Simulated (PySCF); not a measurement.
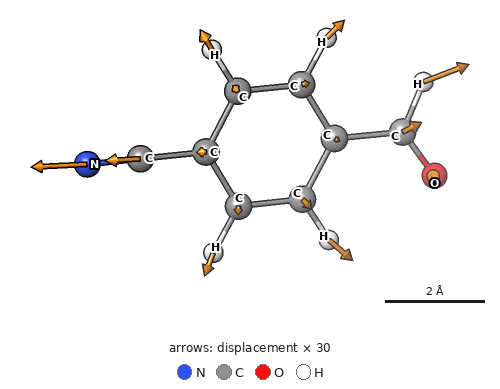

A relaxation of C8H5NO. The starting structure is drawn; orange arrows show the displacements, 30 times their true length. The two geometries are superimposed by the best rigid fit.

Style: ball-and-stick. Shown at a tilt.

The start comes from GFN2-xTB.

The calculation used PBE0-D3(BJ)/def2-SVP geometry optimisation, gas phase (PySCF). 

What did the optimiser do to the structure, and how much energy did it gain?

Answer. The atom that moves furthest after the best rigid fit is the N atom (0.039 Å). By element the largest moves are N 0.039 Å, H 0.034 Å, C 0.025 Å, O 0.014 Å. Among the contacts that change: C–C 1.415 → 1.432 Å, C–N 1.146 → 1.159 Å, C–H 1.080 → 1.092 Å, C–H 1.108 → 1.120 Å. After 5 geometry steps the energy has fallen by 4.13 kJ/mol. The largest force component goes from 1.7 to 0.015 eV/Å.

Run time: the PBE0-D3(BJ)/def2-SVP geometry optimisation behind this (15 atoms in its input) took 65 s of wall time on one thread (processor not recorded).
